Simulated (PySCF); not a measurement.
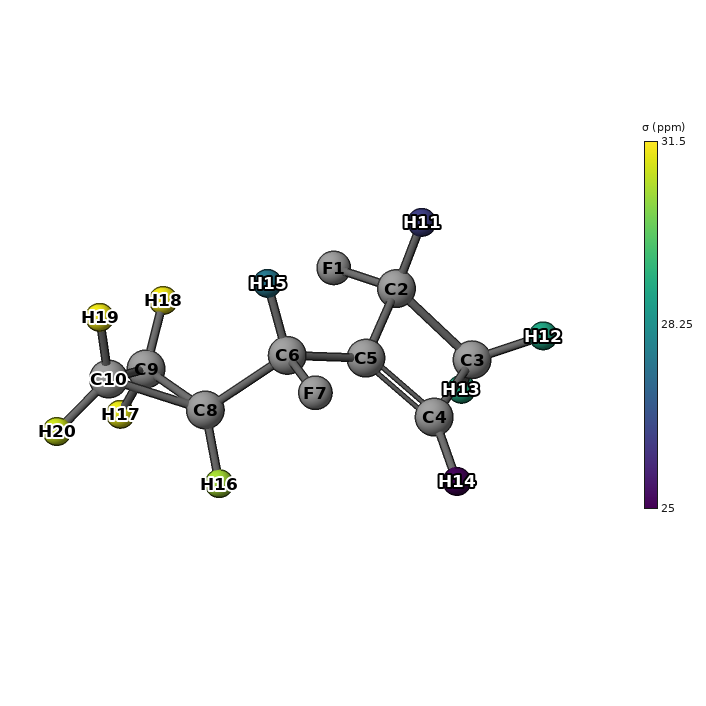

Atoms are coloured by their isotropic NMR shieldings (H only, the others grey). Computed geometry: GFN2-xTB optimisation. No frequency run is at hand to confirm it as a minimum. Level of theory: GIAO PBE0/pcSseg-1 NMR shielding, non-relativistic, gas phase (PySCF 2.14.0).

List the isotropic NMR shieldings of the H atoms.

| atom | σ (ppm) |
| --- | --- |
| H11 | 26.29 |
| H12 | 28.87 |
| H13 | 28.97 |
| H14 | 25.11 |
| H15 | 27.62 |
| H16 | 30.62 |
| H17 | 31.24 |
| H18 | 31.33 |
| H19 | 31.32 |
| H20 | 30.99 |

Timing: the PBE0/pcSseg-1 NMR shielding run behind this (20 atoms in its input) took 83 s of wall time on one thread of Arm Neoverse N1, with a peak memory of 0.96 GiB. The host was shared, so the time is rough.
